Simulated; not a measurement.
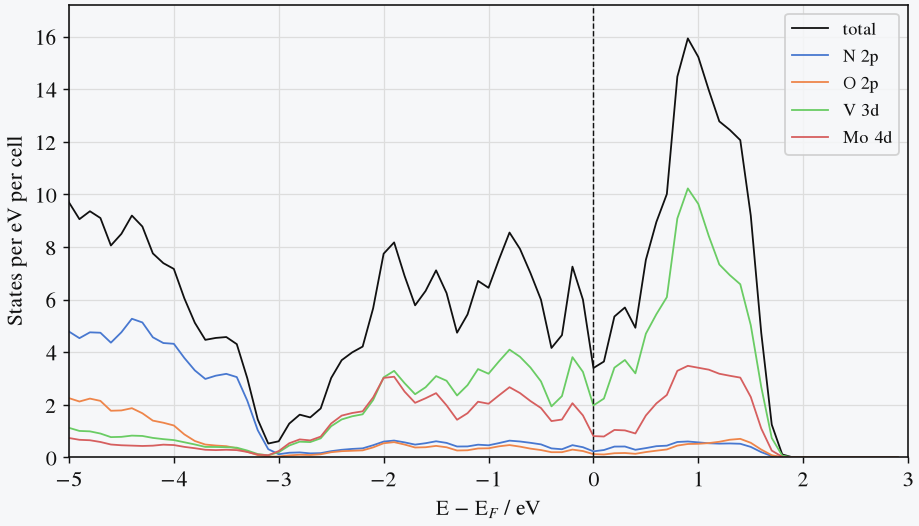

Density of states. Energies are counted from the Fermi level. The partial curves are projected on Löwdin-orthogonalised atomic shells.

Calculation on Al3V3Mo2N4O4, space group P1 (No. 1), 16 atoms in the cell.

Level of theory: DFT PBE, scalar-relativistic, plane waves, PAW, no spin polarisation, 6×7×7 k mesh.

Metal or insulator, and how many states lie at the Fermi level?

Answer. It is a metal. The density of states at the Fermi level is about 5.1 per eV and cell (mean within 0.25 eV), or 0.32 per atom.

Which states dominate at the Fermi level?

Answer. By projected weight, the states within 0.3 eV of the Fermi level are V 3d (55 %) and Mo 4d (25 %).

Where is the tallest peak in the window, and which states make it?

Answer. The tallest peak in the window is at 0.9 eV; by projected weight it is V 3d (65 %) and Mo 4d (25 %).

The run has no spin polarisation, so a magnetic state may lie lower. The structure was built from a prototype or by substitution, so it need not be a known phase.

Cost: the PBE single point behind this (16 atoms in its input) took 72 s of wall time on 4 threads of Arm Neoverse V1, with a peak memory of 1.3 GiB. Command: `dft run input.yaml --threads 4 --pin off --max-ram 9216MiB --backend cpu --events-out ev --progress --plain --runs-dir out`. The host was shared with other jobs. The program was a development build.
